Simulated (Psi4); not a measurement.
GaH₂O: property calculation

System: GaH₂O, multiplicity 3, SMILES [O][GaH2].
Method: MS0/DZVP, UKS (Psi4 1.11).

The geometry comes from this level: PBE0-D4/def2-TZVP.

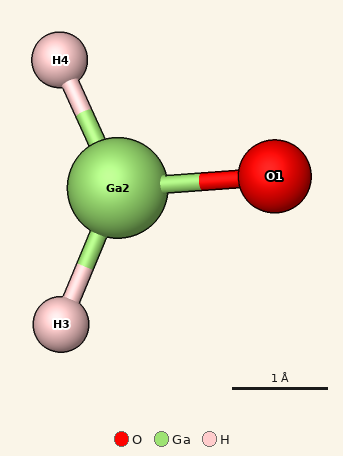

Figure 1. The structure (ball-and-stick view, seen at a tilt; atoms are numbered from 1 in the order of the input). Sticks mark near contacts.

**Input file (gah2o.in)**
```
memory 1600 mb

molecule geom {
  0 3
  O     -0.885700    -0.494600     1.322100
  Ga     0.078800     0.019500    -0.100900
  H     -0.675200    -0.040800    -1.460300
  H      1.537600     0.455600     0.218700
  symmetry c1
  no_reorient
  no_com
}

set basis DZVP
set reference uks

e_tot, wfn = energy('ms0', return_wfn=True)
oeprop(wfn, 'ESP_AT_NUCLEI', 'MAYER_INDICES', 'LOWDIN_CHARGES', 'DIPOLE')
```

Machine: 1 thread of AMD EPYC (Zen 3), 64 GiB of memory available, shared host.

Run as:
```bash
psi4 -n 1 gah2o.in gah2o.out
```

**Output**
```
Psi4 1.11 release

qcelemental.exceptions.ValidationError: Inconsistent or unspecified chg/mult: sys chg: None, frag chg: [0.0], sys mult: None, frag mult: [3]

Printing out the relevant lines from the Psithon --> Python processed input file:
    from psi4.driver.wrapper_database import database, db, DB_RGT, DB_RXN
    from psi4.driver.wrapper_autofrag import auto_fragments
    psi4_io = core.IOManager.shared_object()
    core.set_memory_bytes(1600000000)

--> geom = geometry("""
      0 3
      O     -0.885700    -0.494600     1.322100
      Ga     0.078800     0.019500    -0.100900
      H     -0.675200    -0.040800    -1.460300
      H      1.537600     0.455600     0.218700

!----------------------------------------------------------------------------------!
!                                                                                  !
!  Inconsistent or unspecified chg/mult: sys chg: None, frag chg: [0.0], sys mult: !
!     None, frag mult: [3]                                                         !
!                                                                                  !
!----------------------------------------------------------------------------------!

    Psi4 run time: 0:00:00.01
```

**Outcome**

| quantity | value |
| --- | --- |
| outcome | refused by the program |

**Diagnosis**

Some settings of this run were drawn to be unusual or wrong (multiplicity set to 3 (from 2)). The program refused the input: “Inconsistent or unspecified chg/mult: sys chg: None, frag chg: [0.0], sys mult: None, frag mult: [3]”

Cost: the Psi4 run behind this (4 atoms in its input) lasted 1.6 s of wall time on one thread of AMD EPYC 7R43 (Zen 3). The machine was shared, so the time is rough.
